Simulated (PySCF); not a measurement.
## Run report: C6H10Se, excited-state calculation

System: C6H10Se, SMILES C=C([Se]C)C1CC1.
Method: TDDFT PBE0/def2-SVPD, vertical, gas phase, core orbitals frozen in the response (PySCF 2.14.0).

The geometry comes from this level: GFN2-xTB.

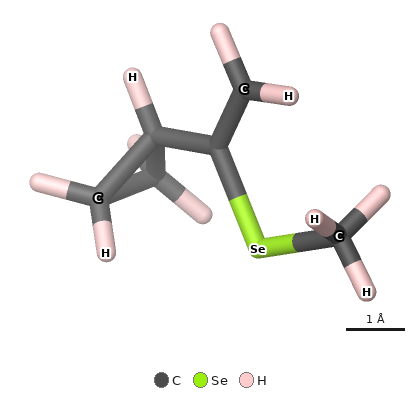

Fig. 1: The input geometry (stick view, seen at a tilt). Bond lengths as drawn: C–C 1.33 to 1.51 Å, C–H 1.07 to 1.09 Å and C–Se 1.93 to 1.94 Å.

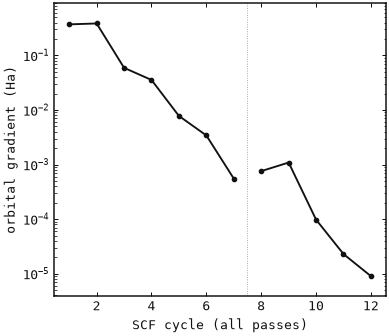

Fig. 2: Convergence of the self-consistent field: orbital gradient against the SCF cycle. The dotted line marks the change from a coarse to the final integration grid. The first 7 cycles use a coarse grid, the final grid takes over at cycle 8, and the field converges after 12 cycles in all.

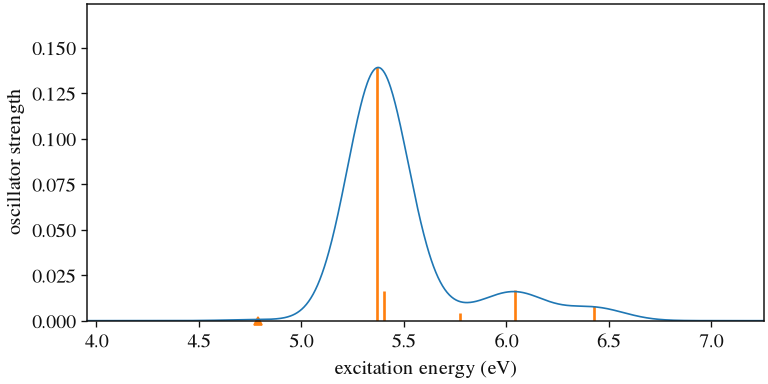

Fig. 3: Computed excitations as sticks (degenerate states added up, dark ones marked on the axis), with a Gaussian envelope of 0.35 eV full width at half maximum, scaled to the tallest. Of the 6 states the lowest lies at 4.79 eV (f = 0.001); the strongest line is at 5.37 eV, or 231 nm (f = 0.139).

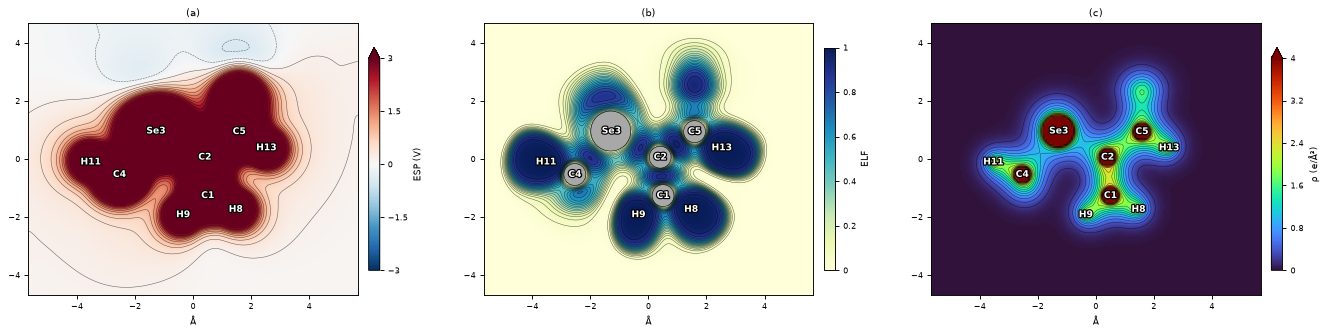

Fig. 4: (a) electrostatic potential; (b) ELF; (c) electron density on the plane of atoms C2, C5 and H13. Grey discs, where drawn, cover atomic cores. The section cuts through C, Se and H sites. C–C (1.33 Å): ρ at the midpoint is about 2.3 e/Å³; the ELF peaks at about 0.90 between the atoms; a multiple bond by its length, whose ELF region spreads away from the axis. C–Se (1.93 Å): ρ is about 1 e/Å³ halfway; the ELF peaks at about 0.90 between the atoms (localised, shared-pair bonding).

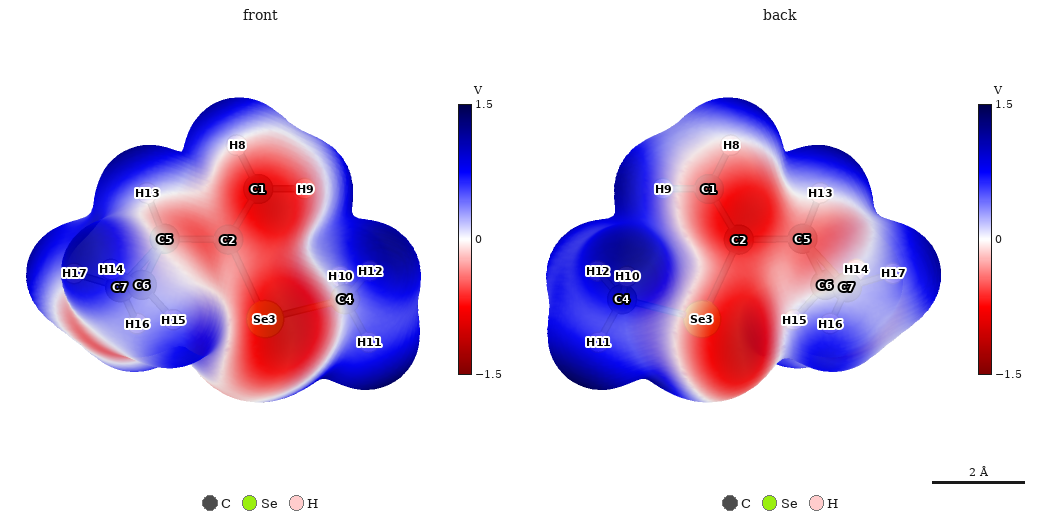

Fig. 5: The electrostatic potential painted on the density surface at 0.004 e/bohr³, seen at a tilt and from behind; the colour scale runs from red (negative) to blue (positive). Its dipole moment is 0.66 D.

The input and output of the run follow.

**Input file**
```
{"job": {"kind": "uv", "xc": "PBE0", "basis": "def2-SVPD", "nstates": 6, "ntriplets": 2}, "charge": 0, "multiplicity": 1}
C      0.230930     1.805295    -0.038984
C     -0.053092     0.514726     0.094764
Se     1.320003    -0.828574     0.254958
C      2.935041     0.241517     0.094736
C     -1.441047     0.012338     0.128810
C     -1.819410    -1.188522     0.952315
C     -1.814179    -1.285957    -0.535616
H     -0.557521     2.534451    -0.128391
H      1.233038     2.193151    -0.067024
H      2.944266     0.750339    -0.866110
H      3.768909    -0.453947     0.152884
H      2.988663     0.951864     0.916123
H     -2.171579     0.811948     0.074102
H     -2.765071    -1.167362     1.472438
H     -1.029776    -1.691772     1.494064
H     -1.020136    -1.854183    -1.000048
H     -2.756038    -1.333283    -1.060547
```

The first line tells a small driver script what to run in PySCF; the rest is the geometry in Å.

Run as:
```bash
OMP_NUM_THREADS=1 python <driver script> task.json out
```

**The program's output**
```
coarse grid: 63136 points
cycle   1  E = -2635.1001503584  dE = -7.719e-02  |g| = 3.710e-01  |ddm| = 7.251e+00
cycle   2  E = -2635.0985005535  dE =  1.650e-03  |g| = 3.850e-01  |ddm| = 1.356e+00
cycle   3  E = -2635.1355401002  dE = -3.704e-02  |g| = 5.927e-02  |ddm| = 6.720e-01
cycle   4  E = -2635.1363234149  dE = -7.833e-04  |g| = 3.551e-02  |ddm| = 1.854e-01
cycle   5  E = -2635.1366563168  dE = -3.329e-04  |g| = 7.780e-03  |ddm| = 7.925e-02
cycle   6  E = -2635.1366719882  dE = -1.567e-05  |g| = 3.414e-03  |ddm| = 2.141e-02
cycle   7  E = -2635.1366746733  dE = -2.685e-06  |g| = 5.526e-04  |ddm| = 6.944e-03
final grid: 134048 points
cycle   8  E = -2635.1366756427  dE = -9.011e-08  |g| = 7.568e-04  |ddm| = 1.704e-02
cycle   9  E = -2635.1366754804  dE =  1.623e-07  |g| = 1.088e-03  |ddm| = 3.872e-03
cycle  10  E = -2635.1366757924  dE = -3.120e-07  |g| = 9.772e-05  |ddm| = 2.238e-03
cycle  11  E = -2635.1366757950  dE = -2.632e-09  |g| = 2.288e-05  |ddm| = 1.969e-04
cycle  12  E = -2635.1366757951  dE = -1.114e-10  |g| = 8.998e-06  |ddm| = 7.842e-05
converged SCF energy = -2635.1366757951

Static polarisability (au): isotropic 98.988, principal 75.553 104.164 117.249

Singlet excitations
state   eV       nm        f      main configurations
  1   4.7872    259.0   0.00063   H->L 0.91
  2   5.3712    230.8   0.13905   H->L+1 0.86
  3   5.4057    229.4   0.01612   H->L+2 0.91
  4   5.7744    214.7   0.00417   H->L+4 0.52, H->L+3 0.41
  5   6.0439    205.1   0.01668   H->L+3 0.55, H->L+4 0.41
  6   6.4260    192.9   0.00791   H->L+5 0.95

Triplet excitations (Tamm-Dancoff, eV): 3.8806 4.3963
```

**Summary**

```csv
quantity,value
outcome,converged
total energy,−2635.136676 hartree
HOMO,−5.92 eV
LUMO,0.20 eV
dipole moment,0.66 D
mean polarisability,98.99 a.u.
lowest singlet excitation,4.79 eV
hardware,"1 CPU thread, shared host"
wall time,59 s
peak memory,0.92 GiB
```

**Notes**

Spin–orbit coupling is left out, which matters for the heavy atoms.

Hardware: one thread of Intel Xeon Platinum 8488C. The machine was shared with other jobs.
